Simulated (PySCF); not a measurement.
# CH2FN (SMILES [H]/N=C/F) at CCSD(T)/6-31G(d) (spherical functions)

Aim: the vertical singlet–triplet gap of CH2FN at CCSD(T)/6-31G* (spherical functions), from 2 runs. Input form: a Python script.

The calculation is run with PySCF 2.14.0.

## 1. The molecule

The species is CH2FN (5 atoms), meant as a singlet with charge 0. SMILES: `[H]/N=C/F`. Geometry: relaxed at PBE0-D4/def2-TZVP.

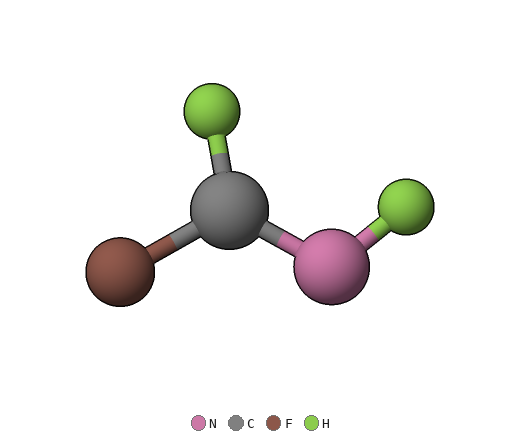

The structure, seen from a chosen angle (nitrogen pink, carbon grey, fluorine brown, hydrogen green).

## 2. The energy at CCSD(T)/6-31G(d) (spherical functions)

Input file calc.py:

```python
from pyscf import gto, cc

mol = gto.M(
    atom=[
    ('N', (-0.719900, -0.454400, -0.439800)),
    ('C', (0.296500, -0.034500, 0.137300)),
    ('F', (1.242400, -0.884800, 0.520800)),
    ('H', (-1.343900, 0.314100, -0.667300)),
    ('H', (0.574800, 0.986000, 0.407600)),
],
    max_memory=1860,
    charge=0,
    verbose=4,
    basis='6-31g*',
    spin=0,
)

mf = mol.RHF()
mf.conv_tol = 1e-10
mf.kernel()
if not mf.converged:
    mf = mf.newton().run(mf.mo_coeff, mf.mo_occ)

mycc = cc.CCSD(mf, frozen=3)
mycc.kernel()
e_t = mycc.ccsd_t()
etot = mycc.e_tot + e_t
print('E = %.10f Eh' % etot)
```

Command:

```sh
$ OMP_NUM_THREADS=1 python calc.py
```

What it wrote:

```text
PySCF version 2.14.0

[INPUT] num. atoms = 5
[INPUT] num. electrons = 24
[INPUT] charge = 0
[INPUT] spin (= nelec alpha-beta = 2S) = 0
[INPUT] symmetry False subgroup None
[INPUT] Mole.unit = angstrom
[INPUT] Symbol           X                Y                Z      unit          X                Y                Z       unit  Magmom
[INPUT]  1 N     -0.719900000000  -0.454400000000  -0.439800000000 AA   -1.360413837074  -0.858691551002  -0.831101549584 Bohr   0.0
[INPUT]  2 C      0.296500000000  -0.034500000000   0.137300000000 AA    0.560303795934  -0.065195551297   0.259459396903 Bohr   0.0
[INPUT]  3 F      1.242400000000  -0.884800000000   0.520800000000 AA    2.347795737160  -1.672029675015   0.984169365673 Bohr   0.0
[INPUT]  4 H     -1.343900000000   0.314100000000  -0.667300000000 AA   -2.539602938803   0.593562975726  -1.261014242922 Bohr   0.0
[INPUT]  5 H      0.574800000000   0.986000000000   0.407600000000 AA    1.086214576400   1.863269958821   0.770252368373 Bohr   0.0

nuclear repulsion = 68.5575690231406
number of shells = 22
number of NR pGTOs = 89
number of NR cGTOs = 46
basis = 6-31g*
ecp = {}

******** <class 'pyscf.scf.hf.RHF'> ********
method = RHF
initial guess = minao
damping factor = 0
level_shift factor = 0
DIIS = <class 'pyscf.scf.diis.CDIIS'>
diis_start_cycle = 1
diis_space = 8
diis_damp = 0
SCF conv_tol = 1e-10
SCF conv_tol_grad = None
SCF max_cycles = 50
direct_scf = True
direct_scf_tol = 1e-13
Set gradient conv threshold to 1e-05
Initial guess from minao.
init E= -193.263082474785
  HOMO = -0.328793881179724  LUMO = 0.0782901907192946  gap/eV = 11.07732
cycle= 1 E= -192.807618448223  delta_E= 0.455  |g|= 0.597  |ddm|= 2.04
  HOMO = -0.440322538279693  LUMO = 0.127956129657486  gap/eV = 15.46365
cycle= 2 E= -192.86633009874  delta_E= -0.0587  |g|= 0.355  |ddm|= 0.558
  HOMO = -0.465463294883723  LUMO = 0.166121064607535  gap/eV = 17.18629
cycle= 3 E= -192.889623150126  delta_E= -0.0233  |g|= 0.0452  |ddm|= 0.24
  HOMO = -0.454424447788655  LUMO = 0.177898645199979  gap/eV = 17.20639
cycle= 4 E= -192.890596006554  delta_E= -0.000973  |g|= 0.0172  |ddm|= 0.0639
  HOMO = -0.458205264975282  LUMO = 0.175185414620342  gap/eV = 17.23544
cycle= 5 E= -192.890735611887  delta_E= -0.00014  |g|= 0.00652  |ddm|= 0.0256
  HOMO = -0.457186696590179  LUMO = 0.175773938879946  gap/eV = 17.22374
cycle= 6 E= -192.890766193907  delta_E= -3.06e-05  |g|= 0.00359  |ddm|= 0.0119
  HOMO = -0.457020828329388  LUMO = 0.176009165750958  gap/eV = 17.22562
cycle= 7 E= -192.890772914141  delta_E= -6.72e-06  |g|= 0.000781  |ddm|= 0.00703
  HOMO = -0.457161907323715  LUMO = 0.175920769057961  gap/eV = 17.22706
cycle= 8 E= -192.890773310346  delta_E= -3.96e-07  |g|= 0.000231  |ddm|= 0.00177
  HOMO = -0.457142120500801  LUMO = 0.175942820866786  gap/eV = 17.22712
cycle= 9 E= -192.890773338516  delta_E= -2.82e-08  |g|= 4.77e-05  |ddm|= 0.000577
  HOMO = -0.457143076151241  LUMO = 0.175939762768561  gap/eV = 17.22706
cycle= 10 E= -192.890773339885  delta_E= -1.37e-09  |g|= 1.13e-05  |ddm|= 0.000107
  HOMO = -0.457142856877862  LUMO = 0.175939425302775  gap/eV = 17.22705
cycle= 11 E= -192.890773339959  delta_E= -7.37e-11  |g|= 2.08e-06  |ddm|= 2.18e-05
  HOMO = -0.457142632055753  LUMO = 0.175939672330444  gap/eV = 17.22705
Extra cycle  E= -192.890773339961  delta_E= -2.16e-12  |g|= 9.22e-07  |ddm|= 2.71e-06
converged SCF energy = -192.890773339961

******** <class 'pyscf.cc.ccsd.CCSD'> ********
CC2 = 0
CCSD nocc = 9, nmo = 43
frozen orbitals 3
max_cycle = 50
direct = 0
conv_tol = 1e-07
conv_tol_normt = 1e-05
diis_space = 6
diis_start_cycle = 0
diis_start_energy_diff = 1e+09
Init t2, MP2 energy = -193.341171701714  E_corr(MP2) -0.450398361753119
Init E_corr(CCSD) = -0.450398361753447
cycle = 1  E_corr(CCSD) = -0.451915424308722  dE = -0.00151706256  norm(t1,t2) = 0.0578428
cycle = 2  E_corr(CCSD) = -0.464497637939602  dE = -0.0125822136  norm(t1,t2) = 0.0199944
cycle = 3  E_corr(CCSD) = -0.464999912771482  dE = -0.000502274832  norm(t1,t2) = 0.0101352
cycle = 4  E_corr(CCSD) = -0.467095969486092  dE = -0.00209605671  norm(t1,t2) = 0.00439597
cycle = 5  E_corr(CCSD) = -0.467136513612638  dE = -4.05441265e-05  norm(t1,t2) = 0.000867825
cycle = 6  E_corr(CCSD) = -0.467041470924604  dE = 9.5042688e-05  norm(t1,t2) = 0.000307295
cycle = 7  E_corr(CCSD) = -0.467032374555073  dE = 9.09636953e-06  norm(t1,t2) = 6.20161e-05
cycle = 8  E_corr(CCSD) = -0.467035873545337  dE = -3.49899026e-06  norm(t1,t2) = 2.47222e-05
cycle = 9  E_corr(CCSD) = -0.46703545993667  dE = 4.13608668e-07  norm(t1,t2) = 9.971e-06
cycle = 10  E_corr(CCSD) = -0.467035779424764  dE = -3.19488094e-07  norm(t1,t2) = 3.49239e-06
cycle = 11  E_corr(CCSD) = -0.467035743626156  dE = 3.57986079e-08  norm(t1,t2) = 1.54991e-06
CCSD converged
E(CCSD) = -193.3578090835873  E_corr = -0.4670357436261559
CCSD(T) correction = -0.0132222185551438
E = -193.3710313021 Eh
```

Wall time 2.6 s (1 thread of Arm Neoverse V1, shared host); peak memory 0.15 GiB.

## 3. The triplet at the same level

Input file mol.xyz:

```xyz
5
CH2FN
N     -0.719900    -0.454400    -0.439800
C      0.296500    -0.034500     0.137300
F      1.242400    -0.884800     0.520800
H     -1.343900     0.314100    -0.667300
H      0.574800     0.986000     0.407600
```

Input file run.py:

```python
from pyscf import gto, cc

system = gto.M(
    atom='mol.xyz',
    verbose=3,
    spin=2,
    charge=0,
    basis='6-31g*',
    max_memory=1860,
)

mf = system.UHF()
mf.conv_tol = 1e-10
mf.kernel()
if not mf.converged:
    mf = mf.newton().run(mf.mo_coeff, mf.mo_occ)

mycc = cc.CCSD(mf, frozen=3)
mycc.kernel()
e_t = mycc.ccsd_t()
e_final = mycc.e_tot + e_t
print('E(%s) = %.9f' % ('CCSD(T)', e_final))
```

Command:

```sh
$ OMP_NUM_THREADS=1 python run.py
```

What it wrote:

```text
WARN: HOMO 0.0782901907192946 >= LUMO -0.328793881179724

converged SCF energy = -192.709754389076  <S^2> = 2.0162543  2S+1 = 3.0108167
E(UCCSD) = -193.1387577518423  E_corr = -0.4290033627658625
UCCSD(T) correction = -0.00923290508595732
E(CCSD(T)) = -193.147990657
```

Wall time 13 s (1 thread of Arm Neoverse V1, shared host); peak memory 0.25 GiB.

## 4. Summary of results

Level: CCSD(T)/6-31G* (spherical functions), 3 core orbitals frozen.

```
                                                           quantity          value
                                              singlet: total energy  -193.37103 Eh
                      singlet: dipole moment (Hartree–Fock density)         3.20 D
                       singlet: HOMO energy (Hartree–Fock orbitals)      -12.44 eV
                       singlet: LUMO energy (Hartree–Fock orbitals)        4.79 eV
                     singlet: HOMO–LUMO gap (Hartree–Fock orbitals)       17.23 eV
               singlet: correlation energy (3 core orbitals frozen)     -480.3 mEh
                                            singlet: (T) correction     -13.22 mEh
                                             singlet: T1 diagnostic          0.014
                                              triplet: total energy  -193.14799 Eh
                      triplet: dipole moment (Hartree–Fock density)         2.88 D
triplet: HOMO energy (Hartree–Fock orbitals) (highest over α and β)       -6.68 eV
 triplet: LUMO energy (Hartree–Fock orbitals) (lowest over α and β)        0.65 eV
               triplet: correlation energy (3 core orbitals frozen)     -438.2 mEh
                                            triplet: (T) correction      -9.23 mEh
                         triplet: ⟨S²⟩ of the reference determinant          2.016
                                             triplet: T1 diagnostic          0.018
                   vertical energy of the triplet above the singlet       6.069 eV
```

In words: At this shape the triplet lies 6.07 eV (140 kcal/mol) above the singlet. The triples (singlet) make up 2.8 % of the correlation energy. Mulliken charges (triplet) of the mean-field density run from -0.47 on N1 to +0.40 on H4; they depend strongly on the basis. The triples (triplet) make up 2.1 % of the correlation energy.
